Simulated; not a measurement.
## RbAl3: single-point calculation

- system: RbAl3 (4 atoms in the cell)
- method: DFT PBE, scalar-relativistic, plane waves, PAW, no spin polarisation

The structure was made by swapping elements on the sites of another compound; it need not be a known phase. It belongs to a series of runs on one base structure; here: Cu3Au (L1_2) type (Pm-3m, No. 221). Figures and captions count atoms from 1; the log counts them from 0 in places.

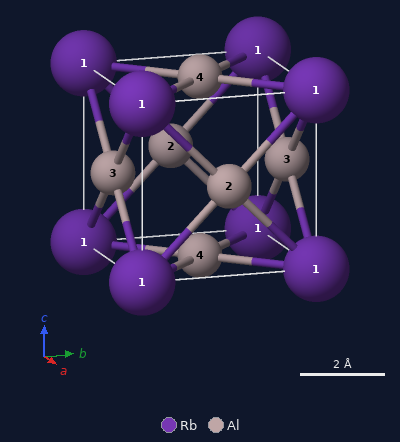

Figure 1. The structure (ball-and-stick view of the cell of the calculation, seen slightly off an axis; atoms are numbered from 1 in the order of the input).

**The input**
```yaml
crystal:
  lattice:
    - [4.3828834705, 0.0, 0.0]
    - [0.0, 4.3828834705, 0.0]
    - [0.0, 0.0, 4.3828834705]
  atoms:
    - { symbol: Rb, position: [0.0, 0.0, 0.0] }
    - { symbol: Al, position: [0.0, 0.5, 0.5] }
    - { symbol: Al, position: [0.5, 0.0, 0.5] }
    - { symbol: Al, position: [0.5, 0.5, 0.0] }
basis:
  ecutwfc: 420
kpoints:
  mp_grid: { grid: [4, 4, 4] }
hamiltonian:
  xc: pbe
scf:
  occupations: { method: gaussian, width: 0.1 }
  lower_state_search: "off"
output:
  forces: true
  stress: true
  eigenvalues: true
```

Run as:
```bash
dft run input.yaml --threads 1 --pin off --max-ram 2560MiB --backend cpu --events-out ev --progress --plain --runs-dir out
```

**Output**
```
Engine: dft, aarch64-unknown-linux-gnu
Pseudopotentials: kind: paw
Pseudopotential: Rb, paw, valence charge 9, recommended cutoff 420 eV (normal), Rb.paw
Pseudopotential: Al, paw, valence charge 3, recommended cutoff 420 eV (normal), Al.paw
Functional definition: PBE
  parameter kappa = 0.804
  parameter beta = 0.06672455060314922
  exchange = pbe_x(kappa = kappa, mu = beta*pi^2/3)
  correlation = pbe_c(beta = beta)
Crystal: 4 atoms, lattice volume = 84.194 Å³
Basis set: ecut = 420 eV, 1647 PW (Γ), exchange–correlation on 60×60×60 points (8 copies of the dense FFT grid, shifted against one another)
Bands: 13, of which v1, the nominal top of the filled ones, is band 9 counted from 1 (8 counted from 0)
Symmetry: 48 space group operations
Space group: Pm-3m (ITA 221), of the structure as read, at distance tolerance 4.4e-5 Å
k-points: 10 of 64
Non-local potential: Rb, projectors of the file, l = 0: 3, l = 1: 2, l = 2: 2
Non-local potential: Al, projectors of the file, l = 0: 2, l = 1: 2, l = 2: 1
PAW form: soft (Blöchl's): semilocal exchange-correlation on the pseudo side does not see the compensation charge
PAW one-centre angular grid: Rb, 110 points (default); XC on 64 Gauss nodes
PAW one-centre angular grid: Al, 110 points (default); XC on 64 Gauss nodes
Initial density: superposition of atomic densities (neutral atoms: chi_scale 0, normalization atom), corrected by the library's trained network
Initial wavefunctions: pseudopotential atomic-orbital guess
Functional: x = pbe(κ = 0.804, μ = 0.2195149727645171), c = pbe(β = 0.06672455060314922)
SCF iter   1: F=—  HF=-4876.640301 eV  |F-HF|=—  |Δ(HF+E_count)|=         —  Δρ=1.94e-3  dr2=5.93e-3  ethr=1.77e-3  ⟨swp⟩=7.1  Hψ=914  notcnv=0
preconditioner: auto → Kerker (q_TF=auto, 2.110 Å⁻¹)  [metal: Δε(μ)=0.046 eV  Ē_g=8.296 eV  σ=0.100 eV  W_gap=0.25  n_scr=18 (ndim 8)  ℏωp=16.2 eV  f_vac=0.000  D(μ)=3.51/eV (n_scr^D=26)]
SCF iter   2: F=—  HF=-4876.639277 eV  |F-HF|=—  |Δ(HF+E_count)|=   1.02e-3  Δρ=1.09e-3  dr2=2.01e-3  ethr=3.29e-5  ⟨swp⟩=2.0  Hψ=241  notcnv=0
SCF iter   3: F=—  HF=-4876.638850 eV  |F-HF|=—  |Δ(HF+E_count)|=   4.26e-4  Δρ=1.99e-4  dr2=5.39e-5  ethr=1.12e-5  ⟨swp⟩=2.2  Hψ=184  notcnv=0
SCF iter   4: F=—  HF=-4876.639002 eV  |F-HF|=—  |Δ(HF+E_count)|=   1.51e-4  Δρ=6.31e-5  dr2=2.90e-6  ethr=2.99e-7  ⟨swp⟩=2.0  Hψ=179  notcnv=0
SCF iter   5: F=—  HF=-4876.639002 eV  |F-HF|=—  |Δ(HF+E_count)|=   3.32e-7  Δρ=2.13e-5  dr2=2.57e-7  ethr=1.61e-8  ⟨swp⟩=2.3  Hψ=196  notcnv=0
SCF iter   6: F=-4876.639002 eV  HF=-4876.639002 eV  |F-HF|=4.09e-10  |Δ(HF+E_count)|=   5.53e-8  Δρ=2.42e-6  dr2=3.35e-9  ethr=5.56e-10  ⟨swp⟩=5.9  Hψ=638  notcnv=0
SCF 1 converged in 6 iterations: F = -4876.639002 eV  dr2 = 3.35e-9
  greatest PAW one-centre occupation: 0.975 electrons in one spin orbital (limit 2), on the Rb atom at site 0 (counted from 0), in its partial waves of l = 0
SCF converged after 6 iterations
Free energy (F): -4876.639002 eV
Harris-Foulkes:  -4876.639002 eV  (|F-HF|=4.09e-10)
Internal energy: -4876.621014 eV  (E = F + TS)
E sigma→0 (E₀):  -4876.630008 eV
Entropy (-TS):   -0.017988 eV (-4.497 meV/atom)
Fermi energy:    7.092507 eV
--- Per-component energies (eV) ---
  E_band       = -20.672839
  E_kinetic    = 261.802735
  E_local      = -513.724734  (includes V_loc(G=0)·N_el)
  E_nonlocal   = 206.804519
  E_hartree    = 147.759385
  E_xc         = -249.259705
  E_vxc        = -223.231943  (∫ρ·V_xc dr)
  E_paw        = -4019.935643  (= ΣΔE_a)
  E_vpaw       = -47.842209  (= ΣTr[D̂ρ^β])
  E_aug_tail   = -0.000007  (compensation charges beyond the density's cutoff)
  E_ewald      = -710.067563
  E_smearing   = -0.017988  (= −TS)
  E_closure    = 0.000000  (closes the sum)
  Σ components = -4876.639002   (vs F -4876.639002, Δ=0.00e0)
--- Forces (eV/Å), atoms counted from 1 ---
  atom   1  Rb    -0.00000000     0.00000000     0.00000000
  atom   2  Al     0.00000000     0.00000000     0.00000000
  atom   3  Al    -0.00000000    -0.00000000    -0.00000000
  atom   4  Al    -0.00000000    -0.00000000     0.00000000
  max |Σ_I F_I| component: 1.97e-31 eV/Å
--- Stress (GPa, compression-positive) ---
        8.036451       0.000000       0.000000
        0.000000       8.036451       0.000000
        0.000000       0.000000       8.036451
  P = ⅓ Tr σ = 8.0365 GPa (80.365 kbar)
--- Band table (eV; the first three rows and the last of 10) ---
  k-point 0: bands = ["-19.4377", "-3.8679", "-3.8679", "-3.8679", "-0.9311", "5.2199", "5.2199", "6.7597", "6.7597", "6.7597", "10.2870", "11.4419", "11.4419"]
  k-point 1: bands = ["-19.4288", "-4.2347", "-3.8371", "-3.8371", "-0.1763", "3.6382", "5.6921", "6.6353", "6.6353", "7.9616", "9.3418", "9.8176", "9.8176"]
  k-point 2: bands = ["-19.4199", "-4.5270", "-3.8057", "-3.8057", "1.4004", "1.5833", "6.4642", "6.4642", "7.0739", "7.1078", "9.4482", "9.4482", "9.7859"]
  k-point 9: bands = ["-19.3888", "-4.1788", "-4.1788", "-4.1788", "3.0012", "3.0012", "3.0012", "3.7630", "6.8615", "6.8615", "6.8615", "11.5161", "15.0197"]
```

**Key numbers**

| quantity | value |
| --- | --- |
| outcome | converged |
| space group (tolerance 0.01 Å) | Pm-3m (221) |
| electrons treated | 18 |
| free energy | −4876.6390 eV |
| Fermi energy | 7.093 eV |
| gap on the k-point mesh | none (metallic) |
| pressure | 8.04 GPa |
| largest force (length of the vector) | under 0.001 eV/Å |
| hardware | 1 thread of Arm Neoverse V1, 112 GiB of memory available, shared host |
| wall time | 1.1 s |
| peak memory | 0.28 GiB |

The cell is under a pressure of 8.0 GPa at this level, so it is not at its equilibrium volume.
